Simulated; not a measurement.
**Run report: S2F2, energy and gradient calculation**

- system: S2F2 (Difluorodisulfane), SMILES FSSF
- method: B2PLYP/cc-pVDZ, RKS

The geometry comes from this level: PBE0-D4/def2-TZVP. Figures and captions count atoms from 1; the log counts them from 0 in places.

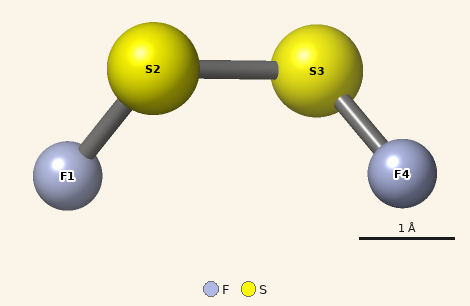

Fig. 1: The input geometry (ball-and-stick view, seen on its broad side; atoms are numbered from 1 in the order of the input). Bond lengths as drawn: F–S 1.63 Å and S–S 1.89 Å.

### Results in brief

```csv
quantity,value
outcome,converged
total energy,−995.597057 hartree
SCF energy,−995.386369 hartree
basis functions,64
largest force,1.929 eV/Å
SCF solution under orbital rotations,stable
HOMO,−9.44 eV
LUMO,0.33 eV
dipole moment,1.63 D
hardware,"1 thread of Arm Neoverse V1, 24 GiB of memory available, shared host"
wall time,14 s
peak memory,0.16 GiB
```

### The input
```yaml
crystal:
  periodic: [false, false, false]
  atoms:
    - {symbol: F, position_ang: [-1.783750, -0.199930, -0.621590]}
    - {symbol: S, position_ang: [-0.467670, 0.764150, -0.632370]}
    - {symbol: S, position_ang: [1.044990, -0.276390, -0.184720]}
    - {symbol: F, position_ang: [1.206410, -0.287820, 1.438680]}
basis:
  gaussian:
    orbitals: cc-pVDZ
    final_grid:
      core_spheres: 24
      valence_spheres: 20
      degree: 59
hamiltonian:
  xc: {name: B2PLYP}
output:
  forces: true
  orbitals: {seedname: orbitals}
```

Run as:
```bash
dft run job.yaml --threads 1 --pin off --max-ram 3480MiB --events-out events.jsonl --progress --plain --runs-dir runs
```

### Output
```
Functional definition: B2PLYP
  name "B2PLYP"
  parameter a = 0.53
  parameter c = 0.27
  exchange = (1 - a)*b88_x + a*exact_x
  correlation = (1 - c)*lyp_c + c*(mp2_os + mp2_ss)
648 factors; integrals over basis functions are off by at most 1.4e-3 eV
mean field evaluation 1: about -27083.1812 eV, gradient 3.5e1 eV
mean field evaluation 2: about -27083.5508 eV, gradient 3.6e1 eV
mean field evaluation 4: about -27085.8119 eV, gradient 2.3e0 eV
mean field evaluation 8: about -27085.8426 eV, gradient 1.4e-1 eV
mean field evaluation 16: about -27085.8428 eV, gradient 9.4e-5 eV
mean field -27085.84284911 eV, -995.3863652611 hartree, gradient 3.8e-6 eV, S^2 0.000000; 0 other end points of the search recorded, 0 dependent functions left out
12 core orbitals not correlated: weight in the atoms' cores, before any rotation towards them, 1.000 or more for the frozen orbitals, at most 0.000 for the correlated occupied ones
reference -27085.84295293 eV, -995.3863690765 hartree; 13, 13 occupied and 39, 39 virtual orbitals, 648 factors
second order -21.23372383 eV of doubles, -0.00000000 eV of singles
the calculation of the forces begins
Total energy: -27091.57605836 eV, -995.5970568151 hartree
Atom 0 at    -1.783750    -0.199930    -0.621590 Å, force    -1.271895    -0.974770    -0.003301 eV/Å
Atom 1 at    -0.467670     0.764150    -0.632370 Å, force    -0.008390     1.896624    -0.351010 eV/Å
Atom 2 at     1.044990    -0.276390    -0.184720 Å, force     1.133406    -0.946153    -1.241227 eV/Å
Atom 3 at     1.206410    -0.287820     1.438680 Å, force     0.146879     0.024299     1.595538 eV/Å
Dipole moment:     0.175994     0.148689    -0.249085 e Å
```

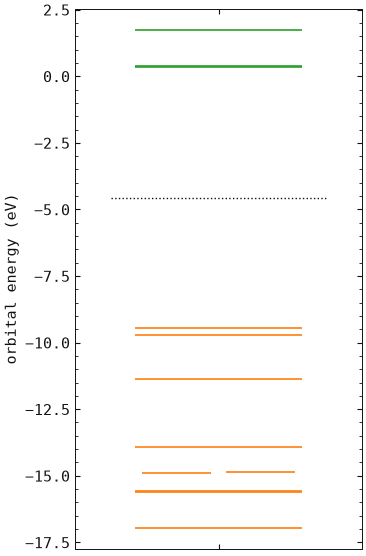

Fig. 2: Orbital energies near the frontier; the dotted line parts filled from empty levels, and levels within 0.02 eV of each other stand side by side. Highest filled −9.44 eV, lowest empty 0.33 eV, 9.77 eV apart.
